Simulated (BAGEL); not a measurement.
**HF/6-31G(d) (density fitting with qzvpp-jkfit, spherical functions) run of C3H3FO (SMILES FC1=CCO1)**

What is the energy change on altering one bond length of C3H3FO at HF/6-31G* (density fitting with qzvpp-jkfit, spherical functions)? 

Program for the calculation: BAGEL 1.2.2.

### Step 1. The molecule

The species is C3H3FO (8 atoms), meant as a singlet with charge 0. SMILES: `FC1=CCO1`. Geometry: relaxed at GFN2-xTB.

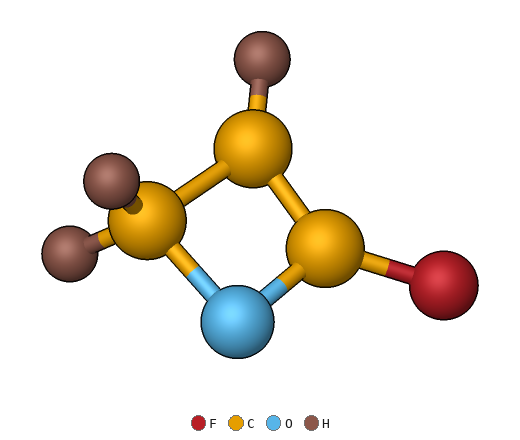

The structure, seen from a chosen angle (fluorine red, carbon amber, oxygen blue, hydrogen brown).

### Step 2. A single-point energy at HF/6-31G(d) (density fitting with qzvpp-jkfit, spherical functions)

Contents of calc.json:

```json
{ "bagel" : [

{
  "title" : "molecule",
  "basis" : "6-31gs.json",
  "df_basis" : "qzvpp-jkfit",
  "angstrom" : "true",
  "geometry" : [
    { "atom" : "F", "xyz" : [    0.186790,    2.109930,    1.066270 ] },
    { "atom" : "C", "xyz" : [    0.072480,    0.950080,    0.452740 ] },
    { "atom" : "C", "xyz" : [    0.326160,   -0.332520,    0.696100 ] },
    { "atom" : "C", "xyz" : [   -0.214160,   -0.584700,   -0.690040 ] },
    { "atom" : "O", "xyz" : [   -0.433550,    0.845360,   -0.808320 ] },
    { "atom" : "H", "xyz" : [    0.721600,   -0.931400,    1.482800 ] },
    { "atom" : "H", "xyz" : [    0.495560,   -0.929750,   -1.439100 ] },
    { "atom" : "H", "xyz" : [   -1.154890,   -1.127000,   -0.760450 ] }
  ]
},
{
  "title" : "hf"
},
{
  "title" : "print",
  "file" : "orbitals.molden",
  "orbitals" : "true"
}

]}
```

The basis set 6-31G* is read from a file made from the Basis Set Exchange's data (not shown).

Run with:

```bash
$ BAGEL_NUM_THREADS=1 BAGEL calc.json > calc.out
```

Standard output:

```text
* using 1 threads per process

  ===============================================================
  ===============================================================

  *** Geometry ***

  { "atom" : "F", "xyz" : [      0.352982,      3.987190,      2.014958 ] },
  { "atom" : "C", "xyz" : [      0.136967,      1.795391,      0.855555 ] },
  { "atom" : "C", "xyz" : [      0.616353,     -0.628372,      1.315438 ] },
  { "atom" : "C", "xyz" : [     -0.404704,     -1.104923,     -1.303987 ] },
  { "atom" : "O", "xyz" : [     -0.819291,      1.597499,     -1.527503 ] },
  { "atom" : "H", "xyz" : [      1.363626,     -1.760091,      2.802086 ] },
  { "atom" : "H", "xyz" : [      0.936473,     -1.756973,     -2.719505 ] },
  { "atom" : "H", "xyz" : [     -2.182426,     -2.129721,     -1.437042 ] },

  Number of auxiliary basis functions:      433

  Since a DF basis is specified, we compute 2- and 3-index integrals:
    o Being stored without compression. Storage requirement is 0.020 GB

  Number of basis functions:       76
  Number of electrons      :       38

    * METHOD: MOLECULE                             0.30

  *** RHF ***

  === Nuclear Repulsion ===
   170.3464231699

      * DIIS with orbital gradients will be used.

  === RHF iteration (6-31gs.json) ===
      0       -289.38856327          0.01993504           0.06
      1       -289.51176002          0.01174834           0.06
      2       -289.55874545          0.00193380           0.06
      3       -289.56060015          0.00055625           0.06
      4       -289.56076669          0.00018276           0.06
      5       -289.56078746          0.00006039           0.06
      6       -289.56079116          0.00003667           0.06
      7       -289.56079243          0.00001004           0.06
      8       -289.56079253          0.00000519           0.06
      9       -289.56079255          0.00000202           0.06
     10       -289.56079255          0.00000102           0.06
     11       -289.56079255          0.00000031           0.06
     12       -289.56079255          0.00000009           0.06
     13       -289.56079255          0.00000004           0.07
     14       -289.56079255          0.00000001           0.06
     15       -289.56079255          0.00000001           0.06
    * SCF iteration converged.

    * Permanent dipole moment:
           (   -0.146539,     0.900340,    -0.095218) a.u.

    * METHOD: HF                                   1.17

    * METHOD: PRINT                                0.02

  ===============================================================
```

Wall time 1.7 s (1 thread of Arm Neoverse N1, shared host); peak memory 0.096 GiB.

### Step 3. The distorted shape

Contents of input.json:

```json
{ "bagel": [

{
  "title": "molecule",
  "basis": "6-31gs.json",
  "df_basis": "qzvpp-jkfit",
  "angstrom": true,
  "geometry": [
    { "atom": "F", "xyz": [   -0.168086,    2.282463,    1.440817 ] },
    { "atom": "C", "xyz": [   -0.282396,    1.122613,    0.827287 ] },
    { "atom": "C", "xyz": [   -0.028716,   -0.159987,    1.070647 ] },
    { "atom": "C", "xyz": [   -0.569036,   -0.412167,   -0.315493 ] },
    { "atom": "O", "xyz": [   -0.788426,    1.017893,   -0.433773 ] },
    { "atom": "H", "xyz": [    0.366724,   -0.758867,    1.857347 ] },
    { "atom": "H", "xyz": [    0.495560,   -0.929750,   -1.439100 ] },
    { "atom": "H", "xyz": [   -1.509766,   -0.954467,   -0.385903 ] }
  ]
},
{ "title": "hf" },
{ "title": "print", "file": "orbitals.molden", "orbitals": true }

]}
```

The basis set 6-31G* is read from a file made from the Basis Set Exchange's data (not shown).

Run with:

```bash
$ BAGEL_NUM_THREADS=1 BAGEL input.json > input.out
```

Standard output:

```text
* using 1 threads per process

  ===============================================================
  ===============================================================

  *** Geometry ***

  { "atom" : "F", "xyz" : [     -0.317637,      4.313230,      2.722750 ] },
  { "atom" : "C", "xyz" : [     -0.533651,      2.121431,      1.563346 ] },
  { "atom" : "C", "xyz" : [     -0.054265,     -0.302332,      2.023230 ] },
  { "atom" : "C", "xyz" : [     -1.075322,     -0.778883,     -0.596195 ] },
  { "atom" : "O", "xyz" : [     -1.489909,      1.923539,     -0.819712 ] },
  { "atom" : "H", "xyz" : [      0.693008,     -1.434051,      3.509877 ] },
  { "atom" : "H", "xyz" : [      0.936473,     -1.756973,     -2.719505 ] },
  { "atom" : "H", "xyz" : [     -2.853044,     -1.803681,     -0.729251 ] },

  Number of auxiliary basis functions:      433

  Since a DF basis is specified, we compute 2- and 3-index integrals:
    o Being stored without compression. Storage requirement is 0.020 GB

  Number of basis functions:       76
  Number of electrons      :       38

    * METHOD: MOLECULE                             0.30

  *** RHF ***

  === Nuclear Repulsion ===
   168.4178098284

      * DIIS with orbital gradients will be used.

  === RHF iteration (6-31gs.json) ===
      0       -289.29338000          0.02011307           0.06
      1       -289.42168256          0.01204486           0.06
      2       -289.47182025          0.00203721           0.06
      3       -289.47404735          0.00063000           0.06
      4       -289.47427038          0.00020010           0.06
      5       -289.47429793          0.00006831           0.06
      6       -289.47430259          0.00004055           0.06
      7       -289.47430423          0.00001143           0.06
      8       -289.47430436          0.00000602           0.06
      9       -289.47430439          0.00000243           0.06
     10       -289.47430439          0.00000116           0.06
     11       -289.47430439          0.00000035           0.06
     12       -289.47430439          0.00000010           0.06
     13       -289.47430439          0.00000004           0.06
     14       -289.47430439          0.00000001           0.06
     15       -289.47430439          0.00000001           0.06
    * SCF iteration converged.

    * Permanent dipole moment:
           (   -0.002482,     0.745629,    -0.330851) a.u.

    * METHOD: HF                                   1.19

    * METHOD: PRINT                                0.03

  ===============================================================
```

It took 1.7 s on 1 thread of Arm Neoverse N1, shared host; peak memory 0.096 GiB.

### Step 4. Summary of results

Level: HF/6-31G* (density fitting with qzvpp-jkfit, spherical functions).

| quantity | value |
| --- | --- |
| first shape: total energy | -289.56079 Eh |
| first shape: dipole moment | 2.33 D |
| first shape: HOMO energy | -9.56 eV |
| first shape: LUMO energy | 5.47 eV |
| first shape: HOMO–LUMO gap | 15.03 eV |
| distorted shape: total energy | -289.47430 Eh |
| distorted shape: dipole moment | 2.07 D |
| distorted shape: HOMO energy | -9.66 eV |
| distorted shape: LUMO energy | 3.48 eV |
| distorted shape: HOMO–LUMO gap | 13.14 eV |
| energy change with the C4–H7 bond stretched from 1.088 to 1.632 Å | 2.353 eV |

**Reading.** With the C4–H7 bond stretched from 1.088 to 1.632 Å the energy rises by 2.35 eV (54 kcal/mol). The first shape isn't relaxed at this level, so the change isn't measured from a minimum.
